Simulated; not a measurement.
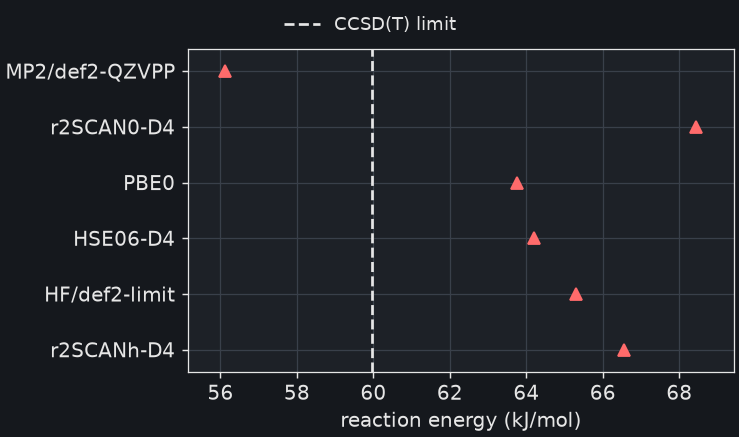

Electronic reaction energy of CH₅BrOSi (O[SiH2]CBr) + HI (I) → CH₂BrI (BrCI) + SiH₄O (O[SiH3]) (SMILES in brackets) at several levels (functionals in def2-TZVPP unless a basis is named), isolated molecules at PBE0-D4 triple-zeta geometries, minima by their frequencies, no zero-point or thermal terms. The line is frozen-core CCSD(T) at the basis limit (MP2 extrapolated from triple and quadruple zeta, plus CCSD(T) less MP2 in a smaller set). No dispersion term is added to PBE0. The distance of MP2/def2-QZVPP to the limit includes basis error. Core potentials past Kr.

What range do the values span, the line included?

From 56.1 kJ/mol (MP2/def2-QZVPP) to 68.4 kJ/mol (r2SCAN0-D4).

Which level comes closest to the line (CCSD(T) limit), and which misses most?

Closest PBE0 (63.8 kJ/mol) and MP2/def2-QZVPP (56.1 kJ/mol), against 60.0 kJ/mol; farthest r2SCAN0-D4 (68.4 kJ/mol).

Known limits of this run: no scalar relativity up to krypton; outer-core shells are correlated without core-valence functions, which makes the correlated values less sure; spin-orbit coupling is left out, and with I it can shift these values; one conformer of each flexible molecule.
